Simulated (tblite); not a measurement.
# Energy and gradient calculation of CH₃BFNS

The run: energy and gradient calculation of CH₃BFNS. Method and program: GFN2-xTB, U-SCC (tblite 0.8.0).

The geometry comes from this level: GFN2-xTB.

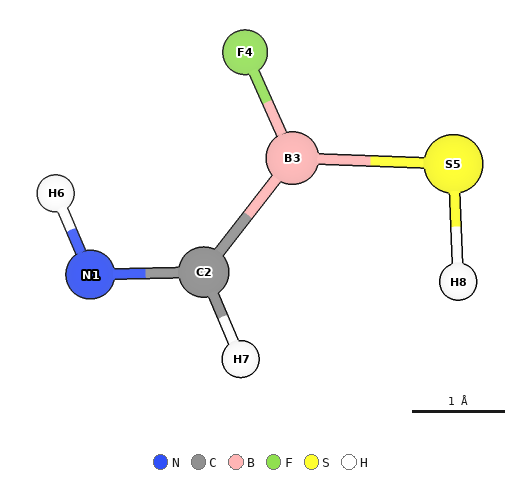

Fig. 1: The structure as given in the input (ball-and-stick view, seen at a tilt; atoms are numbered from 1 in the order of the input). Bond lengths as drawn: B–C 1.58 Å, B–F 1.32 Å, B–S 1.78 Å, C–H 1.09 Å, C–N 1.26 Å, H–N 1.02 Å and H–S 1.33 Å.

## Input file (calc.py)
```python
"""GFN2-xTB energy and gradient"""
import json
import numpy as np
from tblite.interface import Calculator

symbols = ["N", "C", "B", "F", "S", "H", "H", "H"]
numbers = np.array([7, 6, 5, 9, 16, 1, 1, 1])
positions = np.array([  # bohr
    [-1.187013, 1.526086, 3.027266],
    [0.192960, 0.953594, 1.164090],
    [-0.504784, -0.938211, -1.038650],
    [-2.776027, -1.985101, -1.036968],
    [1.611880, -1.762075, -3.531312],
    [-2.906890, 0.649877, 3.045879],
    [2.031267, 1.891578, 1.148028],
    [3.538607, -0.335748, -2.778332],
])

calc = Calculator("GFN2-xTB", numbers, positions, charge=0, uhf=0)
calc.set("accuracy", 0.1)
calc.add("spin-polarization", 1.0)
wfn = calc.singlepoint()

print(f"total energy: {wfn.get('energy'):.8f} Eh")
eps = np.atleast_2d(wfn.get("orbital-energies")) * 27.211386
occ = np.atleast_2d(wfn.get("orbital-occupations"))
filled = occ.sum(axis=0) if eps.shape[0] == 1 else occ[0]
homo = np.nonzero(filled > 0.5)[0].max()
print("  MO   occupation   energy/eV")
for i in range(max(0, homo - 4), min(eps.shape[1], homo + 5)):
    print(f"{i + 1:4d} {filled[i]:10.4f} {eps[0, i]:12.4f}")
mu = wfn.get("dipole") * 2.541746
print(f"dipole: {np.linalg.norm(mu):.4f} D, components " + " ".join(f"{c:.4f}" for c in mu))
q = wfn.get("charges")
g = wfn.get("gradient")
print("atom     charge      dE/dx        dE/dy        dE/dz   (Eh/bohr)")
for i, s in enumerate(symbols):
    print(f"{s:<2}{i + 1:<3} {q[i]:9.4f} {g[i, 0]:12.7f} {g[i, 1]:12.7f} {g[i, 2]:12.7f}")
print(f"gradient norm {np.linalg.norm(g):.6f} Eh/bohr")
out = {k: np.asarray(wfn.get(k)).tolist() for k in ("energy", "gradient", "charges", "dipole", "orbital-energies", "orbital-occupations")}
out.update(symbols=symbols, positions=(positions * 0.529177210903).tolist())
json.dump(out, open("results.json", "w"))
```

Launched with:
```bash
python calc.py
```

## Output
```
------------------------------------------------------------
  cycle        total energy    energy error   density error
------------------------------------------------------------
      1     -15.58250596927  -1.5707199E+01   2.0087200E-01
      2     -15.71226321464  -1.2975725E-01   1.3210420E-01
      3     -15.78073586846  -6.8472654E-02   8.3243223E-02
      4     -15.81577114833  -3.5035280E-02   2.1730385E-02
      5     -15.81482012185   9.5102648E-04   1.5031472E-02
      6     -15.81787943463  -3.0593128E-03   6.2344557E-03
      7     -15.81828282551  -4.0339087E-04   2.0078276E-03
      8     -15.81829201790  -9.1923911E-06   6.6969840E-04
      9     -15.81829424894  -2.2310404E-06   3.0373022E-04
     10     -15.81829549939  -1.2504507E-06   4.4513945E-05
     11     -15.81829549985  -4.6594195E-10   1.3701327E-05
     12     -15.81829549976   9.3947961E-11   6.6207677E-06
     13     -15.81829550038  -6.1644378E-10   1.0797970E-06
------------------------------------------------------------

 total:                                   0.026 sec
total energy: -15.81829550 Eh
  MO   occupation   energy/eV
  10     1.0000     -13.3887
  11     1.0000     -13.3617
  12     1.0000     -12.6730
  13     1.0000     -11.5704
  14     1.0000     -10.5423
  15     0.0000      -8.4436
  16     0.0000      -5.3512
  17     0.0000      -5.2577
  18     0.0000      -2.5020
dipole: 1.2688 D, components 1.1810 0.3455 -0.3096
atom     charge      dE/dx        dE/dy        dE/dz   (Eh/bohr)
N 1     -0.2666    0.0000743    0.0001460    0.0001603
C 2     -0.0056   -0.0000828   -0.0001006   -0.0001177
B 3      0.3991   -0.0000386    0.0000324    0.0001047
F 4     -0.2597   -0.0000489    0.0000506    0.0000142
S 5     -0.2400    0.0001427    0.0000157   -0.0000492
H 6      0.1564   -0.0000512   -0.0001440   -0.0000766
H 7      0.0447    0.0000567    0.0000574   -0.0000380
H 8      0.1716   -0.0000521   -0.0000575    0.0000023
gradient norm 0.000410 Eh/bohr
```

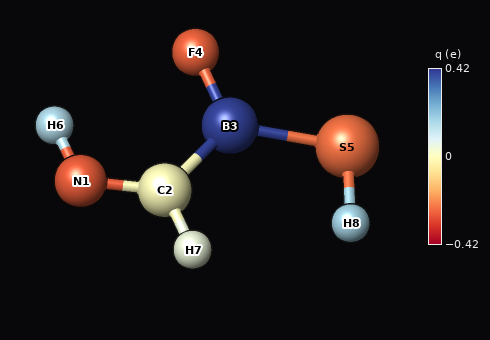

Fig. 2: Mulliken charges, as the colour of each atom (ball-and-stick view, seen at a tilt; atoms are numbered from 1 in the order of the input). By element: N −0.27, C −0.01, B +0.40, F −0.26, S −0.24 and H +0.04 to +0.17 e.

## Results in brief

```json
{"quantity": "outcome", "value": "converged"}
{"quantity": "total energy", "value": "−15.818296 hartree"}
{"quantity": "basis functions", "value": "28"}
{"quantity": "largest force", "value": "0.012 eV/Å"}
{"quantity": "HOMO", "value": "−10.54 eV"}
{"quantity": "LUMO", "value": "−8.44 eV"}
{"quantity": "dipole moment", "value": "1.27 D"}
{"quantity": "hardware", "value": "1 thread of Intel Xeon @ 2.50GHz (Skylake/Cascade Lake), 189 GiB of memory available, shared host"}
{"quantity": "wall time", "value": "1.2 s"}
{"quantity": "peak memory", "value": "0.066 GiB"}
```
